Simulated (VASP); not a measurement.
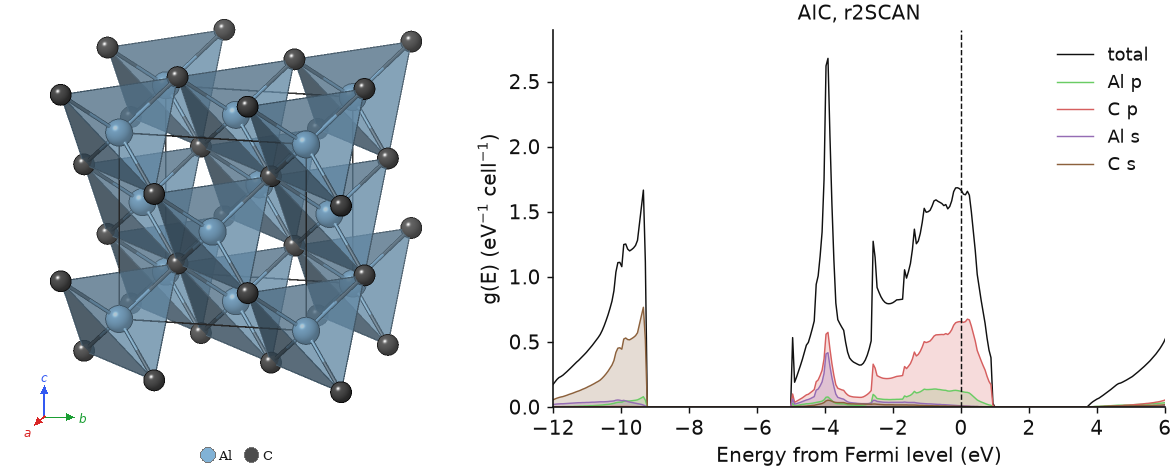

Density of states, beside the structure. Energies are counted from the Fermi level. The partial curves are projected inside the PAW spheres; the rest of the total lies in parts that aren't drawn and between the spheres.

The material is zincblende AlC, space group F-43m (No. 216), 2 atoms in the primitive cell; cubic a = 4.760 Å.

Computed with VASP 6.6.1: r2SCAN, VASP PAW PBE potentials, release 64 (Al, C), no spin polarisation, no spin-orbit coupling, 9×9×9 k mesh in the self-consistent step, 520 eV cutoff, tetrahedron occupations.

What is the density of states at the Fermi level?

It is a metal. The density of states at the Fermi level is about 1.7 per eV and cell (mean within 0.25 eV), or 0.83 per atom.

Which states dominate at the Fermi level?

By projected weight, the states within 0.3 eV of the Fermi level are C p (83 %) and Al p (15 %).

The density of states comes from the program's own step for it, whose mesh and broadening can differ from those of the self-consistent step. The PAW data sets were made with another functional. The cell is at −10 GPa in this functional. The cell was built by a generator and needn't be a form met in nature. The cell was built from a pattern and not relaxed, so its bond lengths can be off.

Timing: the VASP run behind this (2 atoms in its input) took 26 s of wall time on one MPI rank of AMD EPYC 9R45 (Zen 5). The command was `mpirun -np 1 vasp_std > vasp.out`. The host was shared, so the time is rough.
